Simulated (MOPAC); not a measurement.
# CH9BSSi2 (SMILES B[Si](C)([SiH3])S): a chain of runs, part 2 of 2

MOPAC 23.2.5.

### 7 The doublet cation: a structure relaxation at PM7 (run 6)

File run.mop:

```
PM7 CYCLES=200 CHARGE=1 DOUBLET GNORM=0.1 THREADS=1 AUX(PRECISION=6)
CH9BSSi2, PM7

B     -1.372444 +1     1.302694 +1    -0.322048 +1
Si     0.247689 +1     0.150255 +1    -0.285875 +1
C      1.523219 +1     0.810545 +1     0.890902 +1
Si    -0.688419 +1    -1.708723 +1     0.380401 +1
S      1.167427 +1    -0.019968 +1    -2.191044 +1
H     -1.678830 +1     1.973201 +1     0.601052 +1
H     -2.093062 +1     1.382890 +1    -1.253815 +1
H      2.407870 +1     0.147393 +1     0.977747 +1
H      1.905734 +1     1.794137 +1     0.548639 +1
H      1.141602 +1     0.964978 +1     1.918495 +1
H     -1.689175 +1    -2.182809 +1    -0.578226 +1
H     -1.362481 +1    -1.546602 +1     1.670592 +1
H      0.311195 +1    -2.767405 +1     0.538067 +1
H      0.147110 +1    -0.259530 +1    -3.046518 +1
```

The run is started by

```console
$ mopac run.mop
```

run.out, shortened:

```text
MOPAC v23.2.5
PM7 CALCULATION RESULTS
[...]
 *  GNORM      - EXIT WHEN GRADIENT NORM DROPS BELOW 0.100
[...]
           Empirical Formula: C H9 B Si2 S  =    14 atoms
      MOLECULAR POINT GROUP   :   C1
[...]
 CYCLE:     1 TIME:   0.090 TIME LEFT:  2.00D  GRAD.:    27.890 HEAT:  196.3627
[...]
 CYCLE:    53 TIME:   0.008 TIME LEFT:  2.00D  GRAD.:     0.079 HEAT:  195.1770
[...]
     SCF FIELD WAS ACHIEVED
[...]
          FINAL HEAT OF FORMATION =        195.17695 KCAL/MOL =     816.62037 KJ/MOL
          COSMO AREA              =        166.18 SQUARE ANGSTROMS
          COSMO VOLUME            =        171.65 CUBIC ANGSTROMS
          GRADIENT NORM           =          0.07898          =       0.02111 PER ATOM
          IONIZATION POTENTIAL    =         14.311480 EV
          ALPHA SOMO LUMO (EV)    =        -14.311 -6.468
          BETA  SOMO LUMO (EV)    =        -14.881 -8.177
          NO. OF ALPHA ELECTRONS  =         15
          NO. OF BETA  ELECTRONS  =         14
          MOLECULAR WEIGHT        =        120.1231         POINT GROUP:  C1
[...]
                             CARTESIAN COORDINATES
   1    B       -1.399829325     1.193768012    -0.322728440
   2   Si        0.316891476     0.149892379    -0.279186707
   3    C        1.566998690     0.803314655     0.880841285
[...]
              NET ATOMIC CHARGES AND DIPOLE CONTRIBUTIONS
  ATOM NO.   TYPE          CHARGE      No. of ELECS.   s-Pop       p-Pop       d-Pop
    1          B           0.135720        2.8643     0.79810     2.06618
    2         Si          -0.074453        4.0745     0.80117     3.09068     0.18261
    3          C          -0.601293        4.6013     1.04797     3.55333
    4         Si           0.016749        3.9833     0.91518     2.96856     0.09951
    5          S           0.419977        5.5800     1.83334     3.61986     0.12682
    6          H           0.084799        0.9152     0.91520
    7          H           0.061222        0.9388     0.93878
    8          H           0.199068        0.8009     0.80093
    9          H           0.197486        0.8025     0.80251
   10          H           0.210384        0.7896     0.78962
   11          H           0.049772        0.9502     0.95023
   12          H           0.069867        0.9301     0.93013
[...]
                    (S**2)  =    0.771387
[...]
 * JOB ENDED NORMALLY *
[...]
```

Run time: 0.77 s. Hardware: 1 thread of Arm Neoverse N1, shared host.

Step by step:

```
step  energy from the first frame kept (eV)  largest force (eV/Å)
   0                                 0.0000                0.7481
   3                                -0.0271                0.3356
   6                                -0.0332                0.2646
   9                                -0.0376                0.0575
  12                                -0.0413                0.0737
  15                                -0.0455                0.0852
  18                                -0.0482                0.0495
  21                                -0.0493                0.0443
  24                                -0.0503                0.0243
  27                                -0.0509                0.0267
  30                                -0.0512                0.0110
  33                                -0.0513                0.0058
  36                                -0.0513                0.0033
  39                                -0.0514                0.0043
  42                                -0.0514                0.0054
  45                                -0.0514                0.0046
  48                                -0.0514                0.0026
  51                                -0.0514                0.0056
  52                                -0.0514                0.0016
```

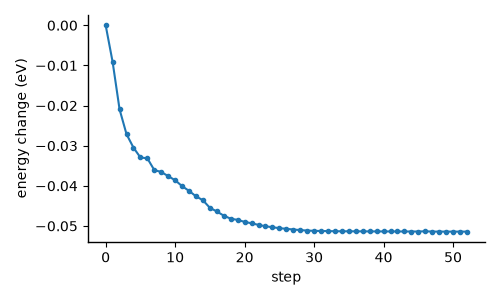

Energy along the run.

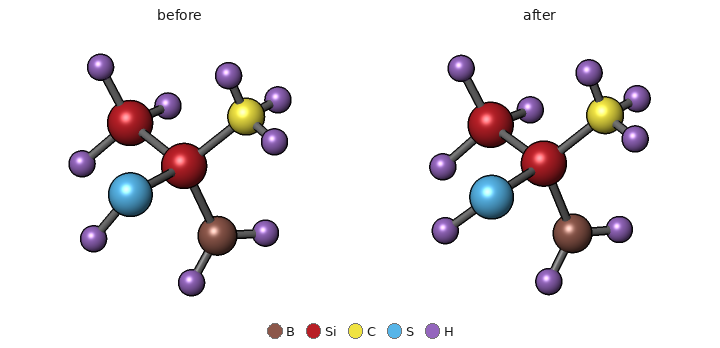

Before and after, at one scale.

After the run. Bond lengths: B1–Si2 2.010 Å, Si2–C3 1.826 Å, Si2–Si4 2.206 Å, Si2–S5 2.106 Å, B1–H6 1.186 Å, B1–H7 1.181 Å, C3–H8 1.114 Å, C3–H9 1.114 Å, C3–H10 1.118 Å, Si4–H11 1.466 Å, Si4–H12 1.467 Å, Si4–H13 1.467 Å, S5–H14 1.351 Å. Some angles: B1–Si2–C3 114.4°, B1–Si2–Si4 91.4°, B1–Si2–S5 109.9°, C3–Si2–Si4 115.6°, C3–Si2–S5 109.2°, Si4–Si2–S5 115.3°, Si2–B1–H6 120.1°, Si2–B1–H7 126.5°, Si2–C3–H8 114.4°, Si2–C3–H9 113.4°.

### 8 Outcome

The summary covers parts 1 to 2.

| quantity | value |
| --- | --- |
| run 1, PM7: dipole moment | 2.07 D |
| run 1, PM7: HOMO energy | -8.95 eV |
| run 1, PM7: LUMO energy | -1.05 eV |
| run 1, PM7: HOMO–LUMO gap | 7.90 eV |
| run 1, PM7: heat of formation | -2.6 kcal/mol |
| run 2, PM7: lowest harmonic wavenumber | 102 cm⁻¹ |
| run 2, PM7: highest harmonic wavenumber | 2738 cm⁻¹ |
| run 2, PM7: zero-point energy | 230.2 kJ/mol |
| run 3, PM7: total energy | -24.99974 Eh |
| run 3, PM7: dispersion energy | -4.15 kJ/mol |
| run 4, INDO/S(10 orbitals): dipole moment | 2.79 D |
| run 4, INDO/S(10 orbitals): HOMO energy | -9.56 eV |
| run 4, INDO/S(10 orbitals): LUMO energy | -0.52 eV |
| run 4, INDO/S(10 orbitals): HOMO–LUMO gap | 9.05 eV |
| run 4, INDO/S(10 orbitals): lowest excitation energy within this active space | 4.84 eV |
| doublet cation, run 5: total energy | -24.68269 Eh |
| doublet cation, run 5: HOMO energy (over α and β) | -14.49 eV |
| doublet cation, run 5: LUMO energy (over α and β) | -8.28 eV |
| doublet cation, run 5: dispersion energy | -4.15 kJ/mol |
| doublet cation, run 5: heat of formation | 196.4 kcal/mol |
| doublet cation, run 5: ⟨S²⟩ | 0.771 |
| doublet cation, run 6: HOMO energy (over α and β) | -14.31 eV |
| doublet cation, run 6: LUMO energy (over α and β) | -8.18 eV |
| doublet cation, run 6: heat of formation | 195.2 kcal/mol |
| doublet cation, run 6: ⟨S²⟩ | 0.771 |
| vertical ionisation energy (to the doublet cation) | 8.627 eV |
| adiabatic ionisation energy (to the doublet cation, no zero-point term) | 8.576 eV |

What this shows: Removing an electron at fixed nuclei costs 8.63 eV (832 kJ/mol). The adiabatic ionisation energy (to the doublet cation, no zero-point term) is 8.58 eV (198 kcal/mol). The optimisation (run 1, PM7) took 82 steps and changed the energy by -0.533 eV. All 36 modes (run 2, PM7) are real, so the shape is a minimum at this level. The brightest of the 7 transitions from the ground state lies at 6.59 eV (188 nm, f = 0.067); the lowest, at 4.84 eV, has f = 0.007. The optimisation (doublet cation, run 6) took 52 steps and changed the energy by -0.051 eV.
